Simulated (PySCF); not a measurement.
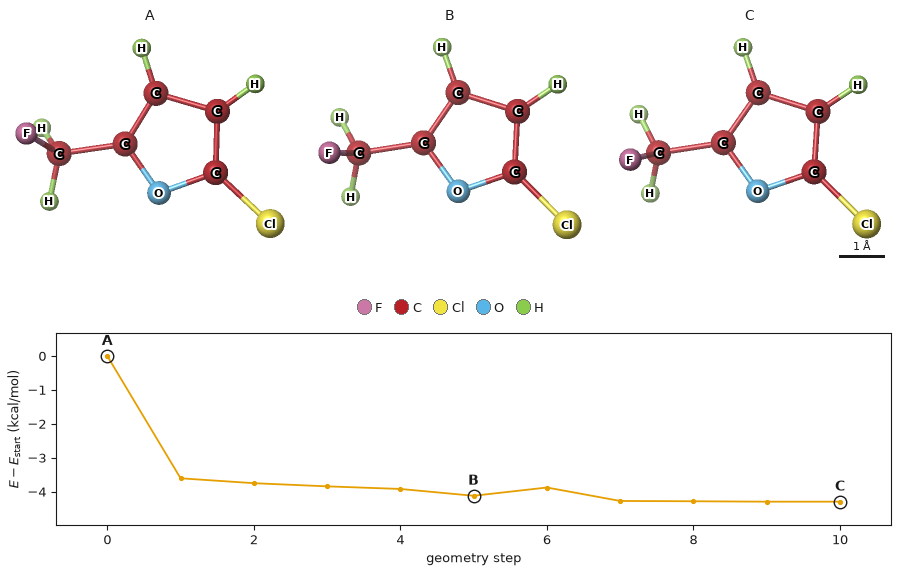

Frames of a relaxation of C5H4ClFO, marked on the history of the run. Style: ball-and-stick. Shown face on.

The start comes from GFN2-xTB. Its atoms were then displaced at random by about 0.01 Å.

All numbers below come from PySCF 2.14.0, density-fitted response routines, PBE0-D3(BJ)/def2-SVP geometry optimisation, gas phase. 

Describe the path.

Answer. The largest move after the best rigid fit is that of the F atom, 0.61 Å. By element the largest moves are F 0.61 Å, H 0.49 Å, Cl 0.27 Å, O 0.16 Å, C 0.13 Å. Near-neighbour distances that change, for instance: C–C 1.332 → 1.366 Å, C–H 1.059 → 1.086 Å, C–C 1.503 → 1.478 Å, C–F 1.398 → 1.376 Å. Bond angles that change, for instance: C–C–H 130.7° → 126.0°, F–C–H 104.5° → 108.8°, C–C–O 113.2° → 109.5°. Among other motions, torsion angles change about C–C by about 35°. Over 10 geometry steps the energy falls by 4.29 kcal/mol. From step 0 to 5: the F atom moves most (0.46 Å), energy −4.12 kcal/mol. From step 5 to 10: the F atom moves most (0.15 Å), energy −0.17 kcal/mol.

Cost: the PBE0-D3(BJ)/def2-SVP geometry optimisation behind this (12 atoms in its input) took 2.1 min of wall time on one thread of Arm Neoverse N1, with a peak memory of 0.52 GiB. The host was shared, so the time is rough.
